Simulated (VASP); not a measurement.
## Rh: potential calculation

The run: potential calculation of Rh (Fm-3m, 1 atom in the cell). Method and program: Kohn-Sham DFT of a periodic cell, r2SCAN with rVV10, VASP PAW PBE potentials, recommended, no spin polarisation (VASP 6.6.1).

The structure was built on a prototype by a generator; it need not be a known phase. It belongs to a series of runs on one base structure; here: ladder = r2scan-rvv10.

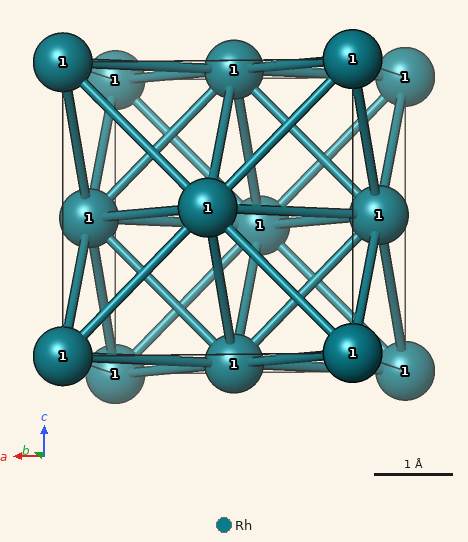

Fig. 1: The input geometry (ball-and-stick view of the cell 4 times as large as that of the calculation, set on its symmetry axes, seen at an oblique angle; atoms are numbered from 1 in the order of the input). Near neighbours in the crystal (not all of them lie inside the picture): Rh has 12 Rh at 2.68 Å.

## Key numbers

- outcome: converged
- space group (tolerance 0.01 Å): Fm-3m (225)
- electrons treated: 15
- free energy: −23.8402 eV
- Fermi energy of the self-consistent step: 11.864 eV
- gap on the k-point mesh: none (metallic)
- pressure: 0.05 GPa
- largest force (length of the vector): under 0.001 eV/Å
- hardware: 1 thread of Intel Xeon (Sapphire Rapids), 64 GiB of memory available, shared host
- wall time: 82 s
- peak memory: 0.2 GiB

## INCAR
```
ALGO = Normal ; BPARAM = 11.95
CPARAM = 0.0093 ; EDIFF = 1E-6
ENCUT = 520 ; ISIF = 2
ISMEAR = 1 ; IVDW_NL = 2
LASPH = True ; LCHARG = True
LMIXTAU = True ; LREAL = False
LUSE_VDW = True ; LVHAR = True
LWAVE = False ; METAGGA = R2SCAN
NELM = 100 ; PREC = Accurate
SIGMA = 0.1
```

## KPOINTS
```
k-points
0
Gamma
  18 18 18
```

## POSCAR
```
Rh                                      
1.0
    0.0000000000      1.8969661534      1.8969661534
    1.8969661534      0.0000000000      1.8969661534
    1.8969661534      1.8969661534      0.0000000000
  Rh            
     1
Direct
     0.0000000000000000    0.0000000000000000    0.0000000000000000
```

Launched with:
```bash
cat potpaw_PBE.64/Rh_pv/POTCAR > POTCAR
mpirun -np 1 vasp_std > vasp.out
```

## OSZICAR
```
N       E                     dE             d eps       ncg     rms          rms(c)
DAV:   1     0.100118331124E+03    0.10012E+03   -0.95732E+03  4301   0.149E+03
DAV:   2    -0.271843500757E+02   -0.12730E+03   -0.12200E+03  4389   0.401E+02
DAV:   3    -0.288433532478E+02   -0.16590E+01   -0.16447E+01  5079   0.522E+01
DAV:   4    -0.288538441902E+02   -0.10491E-01   -0.10488E-01  4840   0.420E+00
DAV:   5    -0.288540546863E+02   -0.21050E-03   -0.21049E-03  5302   0.504E-01    0.133E+01
DAV:   6    -0.235651506968E+02    0.52889E+01   -0.65218E+00  4521   0.393E+01    0.288E+00
DAV:   7    -0.238307561857E+02   -0.26561E+00   -0.51662E-01  4401   0.112E+01    0.230E+00
DAV:   8    -0.238359378770E+02   -0.51817E-02   -0.41484E-02  4647   0.288E+00    0.584E-01
DAV:   9    -0.238399404681E+02   -0.40026E-02   -0.20182E-02  4740   0.169E+00    0.168E-01
DAV:  10    -0.238401111911E+02   -0.17072E-03   -0.32848E-03  4815   0.643E-01    0.130E-01
DAV:  11    -0.238401729083E+02   -0.61717E-04   -0.52896E-04  4950   0.339E-01    0.265E-02
DAV:  12    -0.238402235407E+02   -0.50632E-04   -0.61684E-05  4848   0.870E-02    0.244E-02
DAV:  13    -0.238401899792E+02    0.33561E-04   -0.41843E-05  4920   0.990E-02    0.558E-03
DAV:  14    -0.238402049359E+02   -0.14957E-04   -0.72397E-06  4872   0.240E-02    0.143E-03
DAV:  15    -0.238402029712E+02    0.19647E-05   -0.14241E-07  2913   0.437E-03    0.869E-04
DAV:  16    -0.238402039874E+02   -0.10162E-05   -0.23788E-08  2589   0.179E-03    0.689E-04
DAV:  17    -0.238402038287E+02    0.15866E-06   -0.48737E-08  2487   0.238E-03
   1 F= -.23840204E+02 E0= -.23840173E+02  d E =-.914447E-04
```

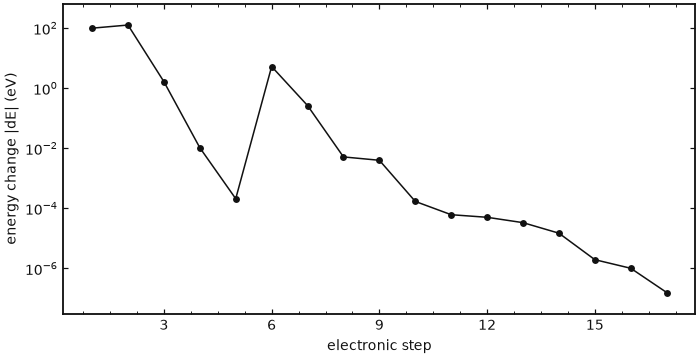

Fig. 2: Convergence of the self-consistent field: energy change |dE| against the electronic step. It takes 17 electronic steps. The density is held fixed in the first few steps, and dE rises again when its update begins.

## Parts of OUTCAR
```
BPARAM = 11.95
   EDIFF = 1E-6
   ENCUT = 520
   ISIF = 2
   ISMEAR = 1
   IVDW_NL = 2
   LASPH = True
   LREAL = False
   METAGGA = R2SCAN
   NELM = 100
   PREC = Accurate

 ion  position               nearest neighbor table
   1  0.000  0.000  0.000-

  LATTYP: Found a face centered cubic cell.
 ALAT       =     3.7939323068

  Lattice vectors:

 A1 = (   0.0000000000,   1.8969661534,   1.8969661534)
 A2 = (   1.8969661534,   0.0000000000,   1.8969661534)
 A3 = (   1.8969661534,   1.8969661534,   0.0000000000)

Analysis of symmetry for initial positions (statically):
=====================================================================
 Subroutine PRICEL returns:
 Original cell was already a primitive cell.

 Routine SETGRP: Setting up the symmetry group for a
 face centered cubic supercell.

 Subroutine GETGRP returns: Found 48 space group operations
 (whereof 48 operations were pure point group operations)
 out of a pool of 48 trial point group operations.

The static configuration has the point symmetry O_h .

Analysis of symmetry for dynamics (positions and initial velocities):
=====================================================================
 Subroutine PRICEL returns:
 Original cell was already a primitive cell.

 Routine SETGRP: Setting up the symmetry group for a
 face centered cubic supercell.

 Subroutine GETGRP returns: Found 48 space group operations
 (whereof 48 operations were pure point group operations)
 out of a pool of 48 trial point group operations.

The dynamic configuration has the point symmetry O_h .

 Subroutine INISYM returns: Found 48 space group operations
 (whereof 48 operations are pure point group operations),
 and found     1 'primitive' translations

----------------------------------------------------------------------------------------

                                     Primitive cell

  volume of cell :      13.6524

  direct lattice vectors                    reciprocal lattice vectors
     0.000000000  1.896966153  1.896966153    -0.263578767  0.263578767  0.263578767
     1.896966153  0.000000000  1.896966153     0.263578767 -0.263578767  0.263578767
     1.896966153  1.896966153  0.000000000     0.263578767  0.263578767 -0.263578767

  length of vectors
     2.682715262  2.682715262  2.682715262     0.456531816  0.456531816  0.456531816

  position of ions in fractional coordinates (direct lattice)
     0.000000000  0.000000000  0.000000000

  ion indices of the primitive-cell ions
   primitive index   ion index
                 1           1

----------------------------------------------------------------------------------------

 KPOINTS: k-points

Automatic generation of k-mesh.
 Grid dimensions read from file:
 generate k-points for:   18   18   18

 Generating k-lattice:

  Cartesian coordinates                     Fractional coordinates (reciprocal lattice)
    -0.014643265  0.014643265  0.014643265     0.055555556  0.000000000  0.000000000
     0.014643265 -0.014643265  0.014643265     0.000000000  0.055555556  0.000000000
     0.014643265  0.014643265 -0.014643265     0.000000000  0.000000000  0.055555556

  Length of vectors
     0.025362879  0.025362879  0.025362879

  Shift w.r.t. Gamma in fractional coordinates (k-lattice)
     0.000000000  0.000000000  0.000000000

 Subroutine IBZKPT returns following result:
 ===========================================

 Found    195 irreducible k-points:

 Following reciprocal coordinates:
            Coordinates               Weight
  0.000000  0.000000  0.000000      1.000000
  0.055556  0.000000  0.000000      8.000000
  0.111111  0.000000  0.000000      8.000000
  0.166667  0.000000  0.000000      8.000000
  0.222222  0.000000  0.000000      8.000000
  0.277778  0.000000  0.000000      8.000000
  0.333333  0.000000  0.000000      8.000000
  0.388889  0.000000  0.000000      8.000000
  0.444444  0.000000  0.000000      8.000000
  0.500000  0.000000  0.000000      4.000000
  0.055556  0.055556  0.000000      6.000000
  0.111111  0.055556  0.000000     24.000000
  0.166667  0.055556  0.000000     24.000000
  0.222222  0.055556  0.000000     24.000000
  0.277778  0.055556  0.000000     24.000000
  0.333333  0.055556  0.000000     24.000000
  0.388889  0.055556  0.000000     24.000000
  0.444444  0.055556  0.000000     24.000000
  0.500000  0.055556  0.000000     24.000000
 -0.444444  0.055556  0.000000     24.000000
 -0.388889  0.055556  0.000000     24.000000
 -0.333333  0.055556  0.000000     24.000000
 -0.277778  0.055556  0.000000     24.000000
 -0.222222  0.055556  0.000000     24.000000
 [... further k-points ...]
   k-points           NKPTS =    195   k-points in BZ     NKDIM =    195   number of bands    NBANDS=     11
   number of dos      NEDOS =    301   number of ions     NIONS =      1
   total plane-waves  NPLWV =   8000
   dimension x,y,z NGX =    20 NGY =   20 NGZ =   20
   dimension x,y,z NGXF=    40 NGYF=   40 NGZF=   40
   ions per type =               1
   NGX,Y,Z   is equivalent  to a cutoff of  12.39, 12.39, 12.39 a.u.
   NGXF,Y,Z  is equivalent  to a cutoff of  24.79, 24.79, 24.79 a.u.
 SYSTEM =  unknown system
   PREC   = accura    normal or accurate (medium, high low for compatibility)
   ISTART =      0    job   : 0-new  1-cont  2-samecut
   ICHARG =      2    charge: 1-file 2-atom 10-const
   ISPIN  =      1    spin polarized calculation?
   LNONCOLLINEAR =      F non collinear calculations
   LSORBIT =      F    spin-orbit coupling
   LASPH  =      T    aspherical Exc in radial PAW
   ENCUT  =  520.0 eV  38.22 Ry    6.18 a.u.   4.99  4.99  4.99*2*pi/ulx,y,z
   NELM   =    100;   NELMIN=  2; NELMDL= -5     # of ELM steps
   EDIFF  = 0.1E-05   stopping-criterion for ELM
   LREAL  =      F    real-space projection
   EDIFFG = 0.1E-04   stopping-criterion for IOM
   NSW    =      0    number of steps for IOM
   IBRION =     -1    ionic relax: 0-MD 1-quasi-New 2-CG
   NFREE  =      0    steps in history (QN), initial steepest desc. (CG)
   ISIF   =      2    stress and relaxation
   ISYM   =      2    0-nonsym 1-usesym 2-fastsym
   POTIM  = 0.5000    time-step for ionic-motion
   TEBEG  =    0.0;   TEEND  =   0.0 temperature during run
   PSTRESS=    0.0 pullay stress
   NELECT =      15.0000    total number of electrons
   NUPDOWN=      -1.0000    fix difference up-down
   EMIN   =  10.00;   EMAX   =-10.00  energy-range for DOS
   EFERMI =   0.00;   METHOD = LEGACY
   ISMEAR =     1;   SIGMA  =   0.10  broadening in eV -4-tet -1-fermi 0-gaus
   EFERMI_NEDOS =   21; number of points for ismear=-14 and -15
   IALGO  =     38    algorithm
   IMIX   =      4    mixing-type and parameters
     AMIX     =   0.40;   BMIX     =  1.00
     AMIX_MAG =   1.60;   BMIX_MAG =  1.00
  volume/ion in A,a.u.               =      13.65        92.13
  Fermi-wavevector in a.u.,A,eV,Ry     =   1.689283  3.192281 38.826620  2.853676
  Thomas-Fermi vector in A             =   2.771437
   LORBIT       =      0    0 simple, 1 ext, 2 COOP (PROOUT), +10 PAW based schemes
   METAGGA = R2SCAN    functional components
   LHFCALC =     F    Hartree Fock is set to
   AEXX    =    0.0000 exact exchange contribution
   IVDW_NL    =     2    kernel type
   BPARAM     =11.9500
   IVDW    =     0    specifies the selected vdW correction
   LEPSILON=     F    determine dielectric tensor
   LRPA    =     F    only Hartree local field effects (RPA)
 non-spin polarized calculation
 Methfessel and Paxton  Order N= 1 SIGMA  =   0.10
  energy-cutoff  :      520.00
  volume of cell :       13.65
 maximum number of plane-waves:       380
   NGX =  9   NGY =  9   NGZ =  9

 number of electron      15.0000007 magnetization

 Free energy of the ion-electron system (eV)
  ---------------------------------------------------
  ext. energy  EPLUGINS =         0.00000000
  ---------------------------------------------------
  free energy    TOTEN  =       -23.84020383 eV

  energy without entropy =      -23.84011238  energy(sigma->0) =      -23.84017335

 E-fermi :  11.8639     XC(G=0): -15.2925     alpha+bet :-18.9184

 val. band max:       11.8577331448   @ k =   0.5000   0.2222   0.1111
 cond. band min:      11.8740464778   @ k =   0.5000   0.3889   0.0000
 fundamental gap:      0.0163133331
 Fermi energy:        11.8638869461

 k-point     1 :       0.0000    0.0000    0.0000
  band No.  band energies     occupation
      1     -35.9528      2.00000
      2     -35.9528      2.00000
      3     -35.9528      2.00000
      4       3.5885      2.00000
      5       8.6400      2.00000
      6       8.6400      2.00000
      7       8.6400      2.00000
      8      10.7682      2.00000
      9      10.7682      2.00000
     10      28.5422      0.00000
     11      29.1928      0.00000

 k-point     2 :       0.0556    0.0000    0.0000
  band No.  band energies     occupation
      1     -35.9780      2.00000
      2     -35.9562      2.00000
      3     -35.9562      2.00000
      4       3.7199      2.00000
      5       8.5810      2.00000
      6       8.6914      2.00000
      7       8.6914      2.00000
      8      10.7394      2.00000
      9      10.7394      2.00000
     10      28.7320      0.00000
     11      29.1929      0.00000

 k-point     3 :       0.1111    0.0000    0.0000
  band No.  band energies     occupation
      1     -36.0504      2.00000
      2     -35.9659      2.00000
      3     -35.9659      2.00000
      4       4.0964      2.00000
      5       8.4341      2.00000
      6       8.8253      2.00000
      7       8.8253      2.00000
      8      10.6781      2.00000
      9      10.6781      2.00000
     10      29.1923      0.00000
     11      29.2386      0.00000

 k-point     4 :       0.1667    0.0000    0.0000
  band No.  band energies     occupation
      1     -36.1602      2.00000
      2     -35.9808      2.00000
      3     -35.9807      2.00000
      4       4.6516      2.00000
      5       8.2944      2.00000
      6       8.9724      2.00000
      7       8.9724      2.00000
      8      10.6642      2.00000
      9      10.6642      2.00000
     10      29.1916      0.00000
     11      29.8110      0.00000

 k-point     5 :       0.2222    0.0000    0.0000
  band No.  band energies     occupation
      1     -36.2935      2.00000
      2     -35.9990      2.00000
      3     -35.9989      2.00000
      4       5.2273      2.00000
      5       8.3487      2.00000
      6       9.0266      2.00000
      7       9.0266      2.00000
      8      10.8108      2.00000
      9      10.8108      2.00000
     10      28.6222      0.00000
     11      29.1938      0.00000

 [... the levels of 18 k-points are left out ...]

 k-point    24 :      -0.2222    0.0556    0.0000
  band No.  band energies     occupation
      1     -36.3429      2.00000
      2     -36.0321      2.00000
      3     -35.9970      2.00000
      4       5.4913      2.00000
      5       8.2955      2.00000
      6       9.0359      2.00000
      7       9.0896      2.00000
      8      10.5869      2.00000
      9      11.3060      2.00000
     10      28.1141      0.00000
     11      29.1931      0.00000

 [... further k-points ...]

------------------------ aborting loop because EDIFF is reached ----------------------------------------

  FORCE on cell =-STRESS in cart. coord.  units (eV):
  Direction    XX          YY          ZZ          XY          YZ          ZX
  --------------------------------------------------------------------------------------
  -------------------------------------------------------------------------------------
  Total        0.0045714      0.0045714      0.0045714      0.0000000     -0.0000000      0.0000000
  in kB        0.5364754      0.5364754      0.5364754      0.0000000     -0.0000000      0.0000000
  external PRESSURE =       0.5364754 kB  Pullay stress =       0.0000000 kB

 VOLUME and BASIS-vectors are now :
 -----------------------------------------------------------------------------
  energy-cutoff  :      520.00
  volume of cell :       13.65
      direct lattice vectors                 reciprocal lattice vectors
     0.000000000  1.896966153  1.896966153    -0.263578767  0.263578767  0.263578767
     1.896966153  0.000000000  1.896966153     0.263578767 -0.263578767  0.263578767
     1.896966153  1.896966153  0.000000000     0.263578767  0.263578767 -0.263578767

 POSITION                                       TOTAL-FORCE (eV/Angst)
 -----------------------------------------------------------------------------------
      0.00000      0.00000      0.00000         0.000000      0.000000      0.000000
 -----------------------------------------------------------------------------------
    total drift:                                0.000000     -0.000000      0.000000

  FREE ENERGIE OF THE ION-ELECTRON SYSTEM (eV)
  ---------------------------------------------------
  free  energy   TOTEN  =       -23.8402038287 eV

  energy  without entropy=      -23.8401123840  energy(sigma->0) =      -23.84017335
```

## CONTCAR
```
Rh
   1.00000000000000
     0.0000000000000000    1.8969661534000000    1.8969661534000000
     1.8969661534000000    0.0000000000000000    1.8969661534000000
     1.8969661534000000    1.8969661534000000    0.0000000000000000
  Rh
     1
Direct
     0.0000000000000000    0.0000000000000000    0.0000000000000000

  0.00000000E+00  0.00000000E+00  0.00000000E+00
```
